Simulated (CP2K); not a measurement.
# Formamidine: C 1s absorption

Formamidine (CH₄N₂) as a free molecule: its C 1s excitations, computed by linear-response time-dependent DFT in CP2K (PBE with 45 % exact exchange, aug-cc-pVTZ basis) at a relaxed geometry; the core level is corrected by the GW2X method. Each line is drawn as a Gaussian of 0.6 eV full width. The dashed line marks the ionisation threshold.

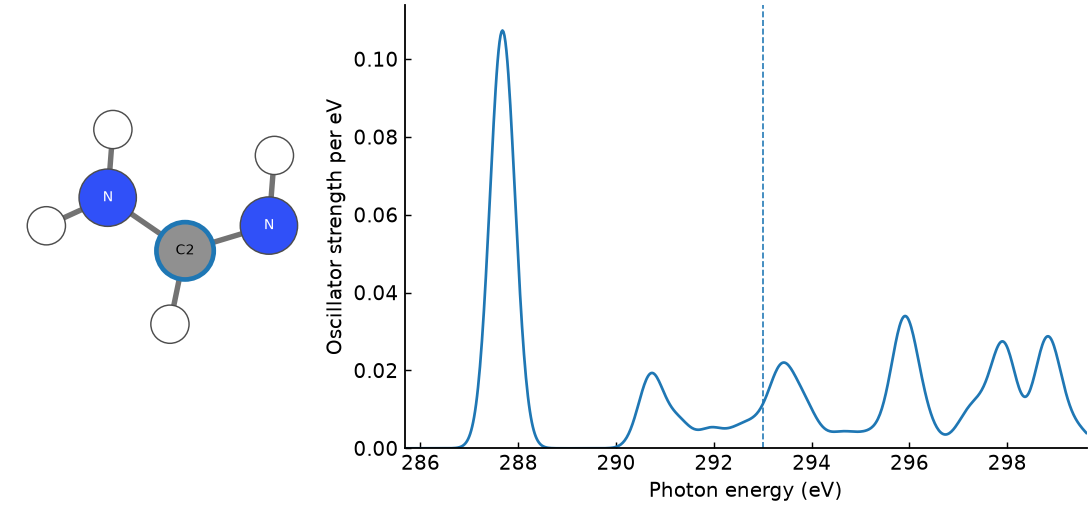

The first maximum lies at 287.7 eV, 5.3 eV below the threshold at 293.0 eV. Against measured spectra such C 1s lines come out up to 2.5 eV too high, by how much varies from molecule to molecule. Vibrations aren't included. Above the threshold the continuum is cut into single lines by the finite basis, so their positions mean little.

Measured cost: 23 s on 2 threads of Arm Neoverse V2, shared host (CP2K, core-level spectrum, PBEh(45%), all-electron, CH4N2, 7 atoms, basis aug-cc-pVTZ).
